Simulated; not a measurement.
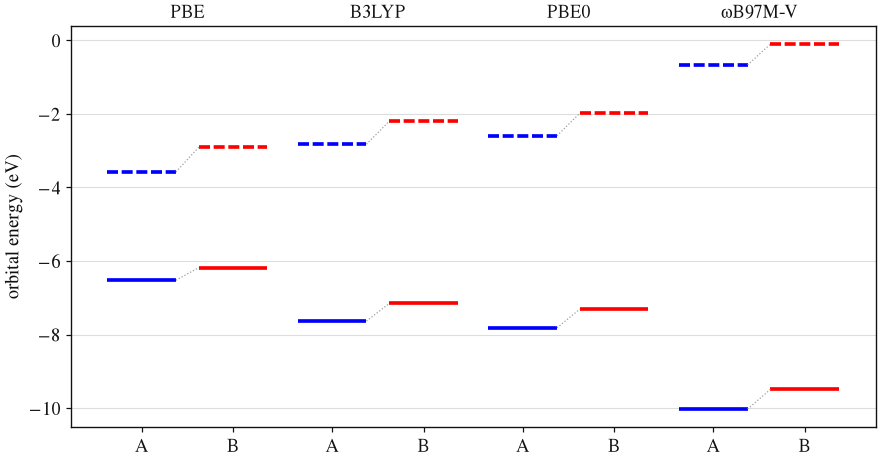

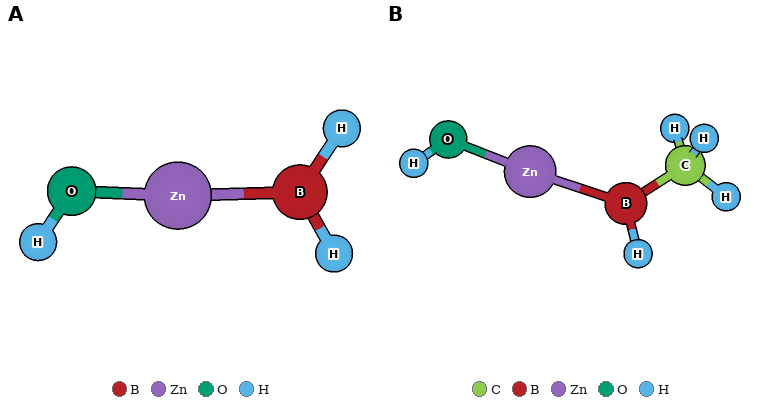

One change: A, ZnBH₃O (SMILES [BH2][Zn][OH]), becomes B, CH₅BOZn (SMILES C[BH][Zn][OH]). H on B is replaced by CH₃. HOMO (solid) and LUMO (dashed) computed in def2-TZVPP at PBE0-D4/def2-TZVP geometries, both minima by their frequencies, gas phase.

### What does the change do to HOMO and LUMO?

PBE: the HOMO rises by 0.34 eV, the LUMO rises by 0.67 eV, and the separation goes from 2.94 to 3.27 eV. B3LYP: the HOMO rises by 0.48 eV, the LUMO rises by 0.63 eV, and the separation goes from 4.81 to 4.96 eV. PBE0: the HOMO rises by 0.51 eV, the LUMO rises by 0.62 eV, and the separation goes from 5.22 to 5.33 eV. ωB97M-V: the HOMO rises by 0.54 eV, the LUMO rises by 0.57 eV, and the separation goes from 9.36 to 9.39 eV.

### Do the functionals agree on the effect?

They agree on the direction for both levels; the HOMO shift lies between 0.34 and 0.54 eV and the LUMO shift between 0.57 and 0.67 eV, while the separations themselves differ by up to 6.4 eV between functionals.

Known limits of this run: one conformer of each flexible molecule.
